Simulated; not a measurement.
## Frequency calculation of MgSiH3Br

The run: frequency calculation of MgSiH3Br. Method and program: RHF-MP2, frozen core/def2-SVP.

Figures and captions count atoms from 1; the log counts them from 0 in places.

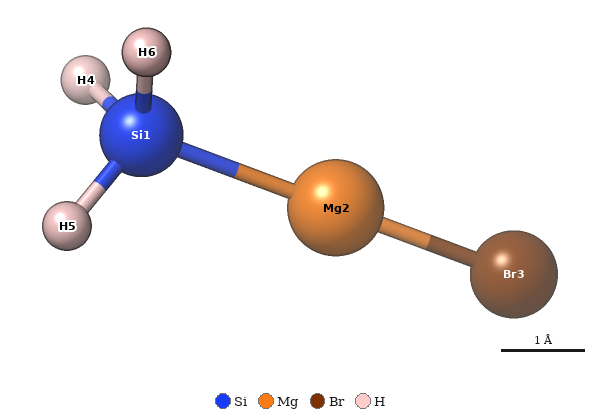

The structure (ball-and-stick view, seen at a tilt; atoms are numbered from 1 in the order of the input). Sticks mark near contacts. Bond lengths as drawn: Br–Mg 2.37 Å, H–Si 1.49 Å and Mg–Si 2.58 Å.

**The input**
```yaml
crystal:
  periodic: [false, false, false]
  atoms:
    - { symbol: Si, position_ang: [-0.766397, 0.454024, -0.401352] }
    - { symbol: Mg, position_ang: [1.257954, -0.745368, 0.658605] }
    - { symbol: Br, position_ang: [3.114138, -1.844827, 1.630863] }
    - { symbol: H, position_ang: [-0.638826, 0.556001, -1.881044] }
    - { symbol: H, position_ang: [-2.042646, -0.260464, -0.124063] }
    - { symbol: H, position_ang: [-0.924223, 1.840635, 0.11699] }
basis:
  gaussian: { orbitals: def2-SVP }
hamiltonian:
  xc: hf
correlation:
  method: mp2
phonons: {}
```

Command:
```bash
dft run input.yaml --threads 1 --pin off --max-ram 2560MiB --backend cpu --events-out ev --progress --plain --runs-dir out
```

**The program's output**
```
Engine: dft, aarch64-unknown-linux-gnu
Functional definition: HF
  exchange = exact_x
  correlation = 0
these checks for a lower state are left out or cut short: cluster_reference
814 factors; integrals over basis functions are off by at most 2.0e-4 eV
mean field evaluation 1: about -83328.2171 eV, gradient 1.5e1 eV
mean field evaluation 2: about -83328.2673 eV, gradient 1.5e1 eV
mean field evaluation 4: about -83329.5484 eV, gradient 2.0e0 eV
mean field evaluation 8: about -83329.5696 eV, gradient 9.5e-2 eV
mean field -83329.56972132 eV, -3062.3052044475 hartree, gradient 1.5e-6 eV, S^2 0.000000; 0 other end points of the search recorded, 0 dependent functions left out
15 core orbitals not correlated: weight in the atoms' cores, before any rotation towards them, 1.000 or more for the frozen orbitals, at most 0.000 for the correlated occupied ones
reference -83329.56972132 eV, -3062.3052044475 hartree; 17, 17 occupied and 51, 51 virtual orbitals, 814 factors
second order -10.01238765 eV of doubles, -0.00000000 eV of singles
the calculation of the forces begins
mean field evaluation 16: about -83329.5697 eV, gradient 1.5e-6 eV
these checks for a lower state are left out or cut short: starts, cluster_reference, orbital_swaps, neighbouring_geometries, increment
814 factors; integrals over basis functions are off by at most 2.0e-4 eV
mean field -83329.56934883 eV, -3062.3051907588 hartree, gradient 2.5e-6 eV, S^2 0.000000; 0 other end points of the search recorded, 0 dependent functions left out
[... from here on the field's lines of each further geometry are left out, up to the last ...]
15 core orbitals not correlated: weight in the atoms' cores, before any rotation towards them, 1.000 or more for the frozen orbitals, at most 0.000 for the correlated occupied ones
reference -83329.56971928 eV, -3062.3052043725 hartree; 17, 17 occupied and 51, 51 virtual orbitals, 814 factors
second order -10.01237724 eV of doubles, -0.00000000 eV of singles
the calculation of the forces begins
these checks for a lower state are left out or cut short: starts, cluster_reference, orbital_swaps, neighbouring_geometries, increment
814 factors; integrals over basis functions are off by at most 2.0e-4 eV
mean field -83329.56969771 eV, -3062.3052035799 hartree, gradient 1.1e-6 eV, S^2 0.000000; 0 other end points of the search recorded, 0 dependent functions left out
15 core orbitals not correlated: weight in the atoms' cores, before any rotation towards them, 1.000 or more for the frozen orbitals, at most 0.000 for the correlated occupied ones
reference -83329.56969771 eV, -3062.3052035799 hartree; 17, 17 occupied and 51, 51 virtual orbitals, 814 factors
second order -10.01239936 eV of doubles, -0.00000000 eV of singles
the calculation of the forces begins
Total energy: -83339.58210897 eV, -3062.6731529068 hartree
Atom 0 at    -0.766397     0.454024    -0.401352 Å, force    -0.000757     0.000958     0.000142 eV/Å
Atom 1 at     1.257954    -0.745368     0.658605 Å, force    -0.000268     0.000375     0.000116 eV/Å
Atom 2 at     3.114138    -1.844827     1.630863 Å, force    -0.000235     0.000070    -0.000205 eV/Å
Atom 3 at    -0.638826     0.556001    -1.881044 Å, force    -0.000025    -0.000269     0.000288 eV/Å
Atom 4 at    -2.042646    -0.260464    -0.124063 Å, force     0.000617    -0.000150    -0.000236 eV/Å
Atom 5 at    -0.924223     1.840635     0.116990 Å, force     0.000667    -0.000983    -0.000104 eV/Å
Dipole moment:    -0.194556     0.115114    -0.102058 e Å
Vibrations: 94.09 94.10 220.98 412.41 412.44 480.38 884.90 977.95 978.01 2269.21 2274.46 2274.59 cm⁻¹, zero-point energy 0.705068 eV
Checks for a lower state left out: cluster_reference
```

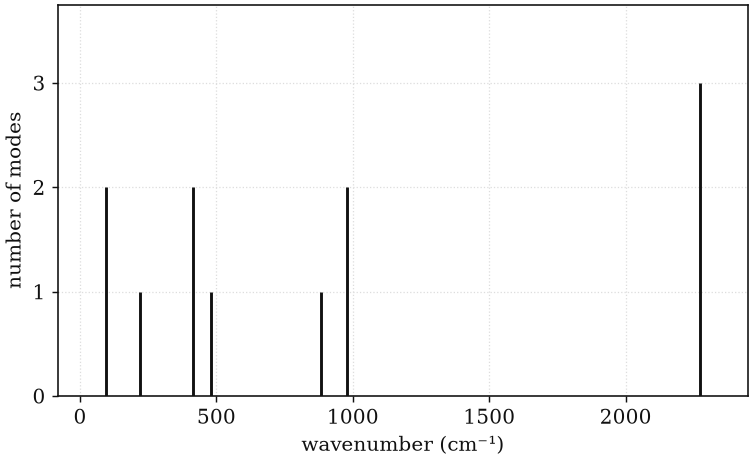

Harmonic vibrational wavenumbers from the force constants; neighbouring modes closer than 10 cm⁻¹ are counted in one stick. 12 modes from 94 to 2275 cm⁻¹, none imaginary.

**Key numbers**

```json
{"quantity": "outcome", "value": "converged"}
{"quantity": "total energy", "value": "−83339.5821 eV"}
{"quantity": "mean-field energy", "value": "−83329.5697 eV"}
{"quantity": "largest force (length of the vector)", "value": "0.001 eV/Å"}
{"quantity": "hardware", "value": "1 thread of Arm Neoverse N1, 98 GiB of memory available, shared host"}
{"quantity": "wall time", "value": "3 min"}
{"quantity": "peak memory", "value": "0.17 GiB"}
```
